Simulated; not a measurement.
# CaTiO₃: crystal structure

CaTiO₃ in the trigonal space group R3̄c, a = 5.360 Å and c = 12.971 Å. Cell and atoms were relaxed with LDA.

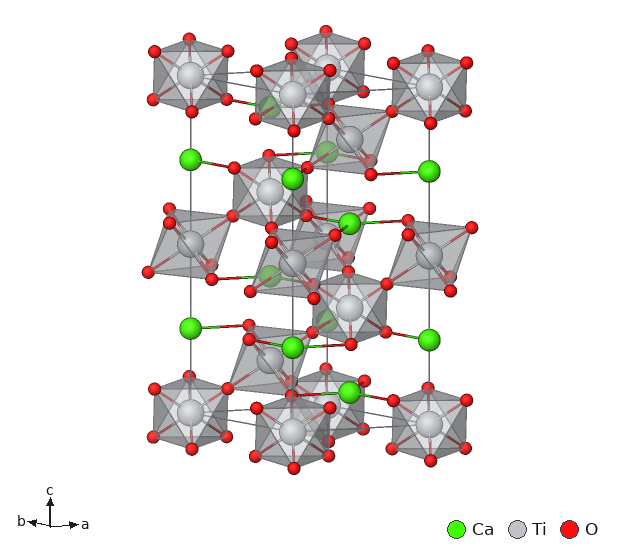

The Ti atoms sit inside the shaded polyhedra. The frame is the conventional cell. Atoms beyond the cell are drawn where they complete the neighbours of those inside.

Around each Ca lie three O, in a flat triangle, 2.29 Å away. Each Ti has six O neighbours, 1.93 Å away, at the corners of an octahedron. The TiO₆ octahedra share corners with one another. Each O is bound to one Ca and two Ti. Taken together, the bonds run through the whole crystal in three dimensions.

The conventional cell holds 6 formula units in 322.7 Å³, which makes a density of 4.20 g/cm³. This arrangement was built for the calculation; it isn't taken from a measured crystal.

Measured cost: 15 s on 4 threads of AMD EPYC 9R45 (Zen 5), shared host (cell relaxation, LDA, CaTiO3, 10 atoms, k-mesh 8×8×8, cutoff 420 eV).
